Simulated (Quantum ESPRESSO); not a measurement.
# Bands of CaClF along high-symmetry lines

A single layer of CaClF with a hexagonal cell, 2.4 Å from its lowest to its highest nuclei; a = 3.806 Å in the plane. The bands below were computed with PBE in Quantum ESPRESSO (a plane-wave cutoff of 980 eV). Dots are the computed points. Zero is the top of the valence band.

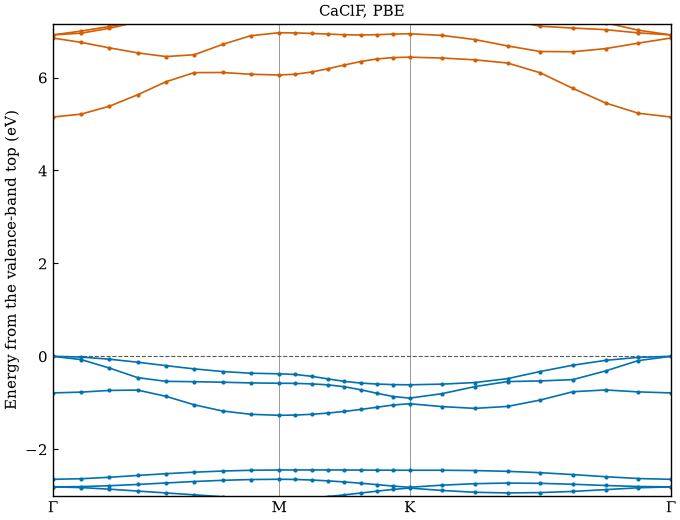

**Where on the path does the valence band peak?** At Γ.

**Where does the lowest empty state lie?** At Γ.

**Is the gap on this path direct, and how large is it?** Direct, 5.15 eV.

Gaps from PBE tend to fall short of measured ones, often by a third or more.

Wall times in the study that this comes from, which may hold more runs than are used here (Quantum ESPRESSO's pw.x, PBE, CaClF, 3 atoms, cutoff 72 Ry), all on 4 MPI ranks of Arm Neoverse V2, shared host:

| run | k-mesh | wall time |
| --- | --- | --- |
| SCF | 9×9×1 | 13 s |
| bands at fixed density | – | 12 s |

Each time is that of one step. Some steps read the files of earlier runs, which need not all be listed here.

[This study's Quantum ESPRESSO runs used version 7.5.]
